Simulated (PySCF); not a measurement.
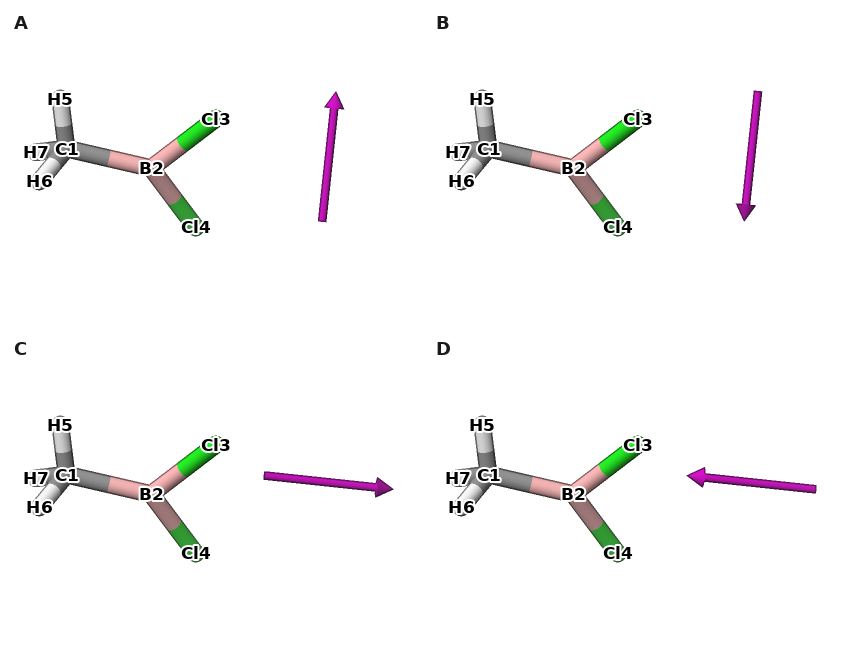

The same molecule four times, each with an arrow. Geometry: a frame of a GFN2-xTB molecular-dynamics simulation, not a minimum. Method: PBE0/pcSseg-1, gas phase (PySCF 2.14.0).

Which arrow points along the dipole moment, from the negative to the positive end?

D. The dipole moment is 1.76 D; it points from the side of Cl3, Cl4 to the side of H6, H7 (the outermost atoms at the two ends).

The PBE0/pcSseg-1 NMR shielding run behind this (7 atoms in its input) took 11 s of wall time on one thread (processor not recorded).
